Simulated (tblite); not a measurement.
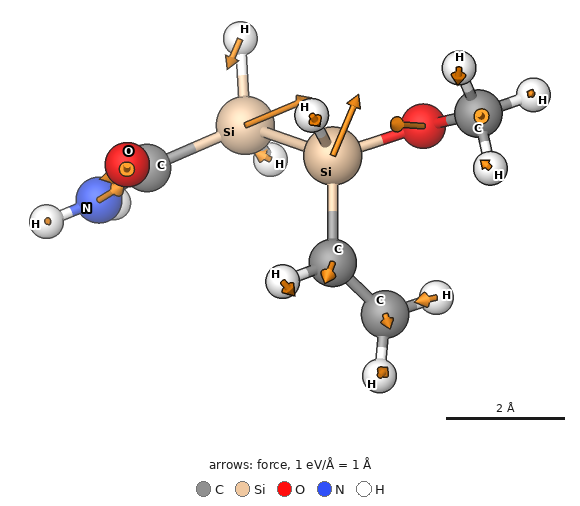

Starting geometry of C4H11NO2Si2 with the computed forces as orange arrows. Style: ball-and-stick. Shown at a tilt.

Theory: GFN2-xTB geometry optimisation, gas phase (tblite). 

Is this structure relaxed? If not, where do the atoms go?

Answer. It isn't relaxed: the largest force vector, on a Si atom, is 1.34 eV/Å. The final displacements have little in common with the starting forces (cosine between the two patterns 0.18). Over 124 geometry steps the energy falls by 7.01 kcal/mol. The atom that moves furthest after the best rigid fit is an O atom (0.75 Å). By element the largest moves are O 0.75 Å, H 0.67 Å, C 0.32 Å, N 0.28 Å, Si 0.27 Å. Near-neighbour distances that change, for instance: O–Si 1.682 → 1.636 Å, C–Si 1.855 → 1.894 Å, C–O 1.424 → 1.395 Å, C–Si 1.891 → 1.918 Å. Bond angles that change, for instance: O–Si–Si 110.2° → 97.8°, Si–O–C 118.1° → 128.2°, Si–Si–H 111.2° → 120.2°. Among other motions, groups turn about C–Si by about 25°.

Cost: the GFN2-xTB geometry optimisation behind this (20 atoms in its input) took 1.2 s on one thread of Arm Neoverse V1, with a peak memory of 0.18 GiB. The host was shared, so the time is rough.
